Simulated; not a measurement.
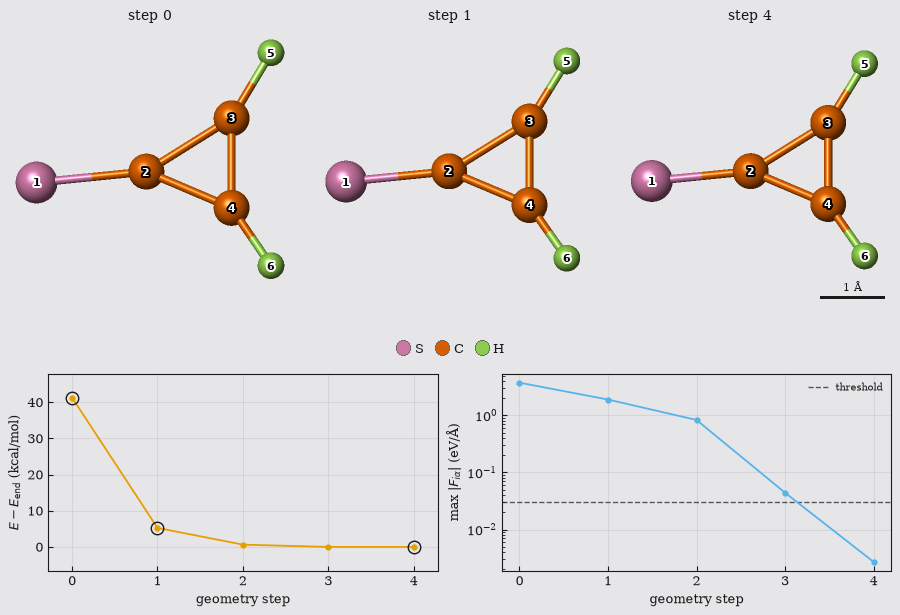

Frames of a relaxation of C3H2S, marked on the history of the run. A ball-and-stick model, seen at a tilt.



Computed with RKS PBE-D4/def2-SVP.

Input
```yaml
crystal:
  periodic: [false, false, false]
  atoms:
    - {symbol: S, position_ang: [-2.054111, 1.279738, 1.091082]}
    - {symbol: C, position_ang: [-0.656645, 0.408953, 0.348608]}
    - {symbol: C, position_ang: [0.882578, 0.036520, 0.276105]}
    - {symbol: C, position_ang: [-0.028296, -0.568584, -0.729669]}
    - {symbol: H, position_ang: [2.010366, 0.140184, 0.701336]}
    - {symbol: H, position_ang: [-0.153892, -1.296811, -1.687462]}
basis:
  gaussian: {orbitals: def2-SVP}
hamiltonian: {xc: pbe, dispersion: d4}
relax: {f_tol: 0.03, max_steps: 250}
```

Launched with:
```bash
dft run in.yaml --threads 2 --pin off --events-out ev --progress --plain --max-ram 4352MiB
```

Question: What happens along the run?

Answer: Over 4 geometry steps the energy falls by 41.3 kcal/mol. The largest force component goes from 3.7 to 0.0027 eV/Å. S1 moves most after the best rigid fit: 0.25 Å. Largest moves by element: S 0.25 Å, H 0.20 Å, C 0.09 Å. Among the contacts that change: S1–C2 1.806 → 1.625 Å, C2–C3 1.585 → 1.441 Å, C3–C4 1.486 → 1.346 Å, C3–H5 1.210 → 1.099 Å. From step 0 to 1: S1 moves most (0.16 Å), energy −36.0 kcal/mol. From step 1 to 4: S1 moves most (0.09 Å), energy −5.26 kcal/mol.

Run time: the run behind this (6 atoms in its input) needed 7 s (wall time) on 2 threads of Intel Xeon Platinum 8259CL. The host was shared, so the time is rough. The program was a development build.
